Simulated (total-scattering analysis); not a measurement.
# Coordination and bond angles in liquid Cu

The sample is liquid Cu at 1930 K, 500 atoms in a periodic box. The method: classical molecular dynamics, EAM Cu potential (Mishin et al., Phys. Rev. B 63, 224106 (2001)). The density is 7.43 g/cm³. All curves are averages over 5.2 ps.

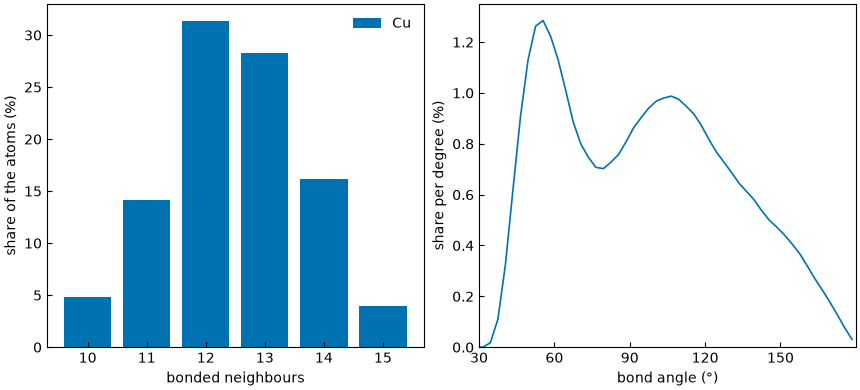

Two atoms count as bonded up to 3.54 Å for Cu–Cu, the first minimum of their pair function. 31 % of the Cu atoms have 12 neighbours (12.49 on average). The angles between two bonds at an atom cluster around 55° and 106°. An angle near 60° belongs to three atoms that are all neighbours of one another, as in dense packings.

Unless a measurement is named, the values are calculated.

Cost of the run (LAMMPS, dynamics of 29015 steps in all, Cu, 500 atoms): 18 s of wall time on 1 thread of Intel Xeon 6975P-C (Granite Rapids), shared host.
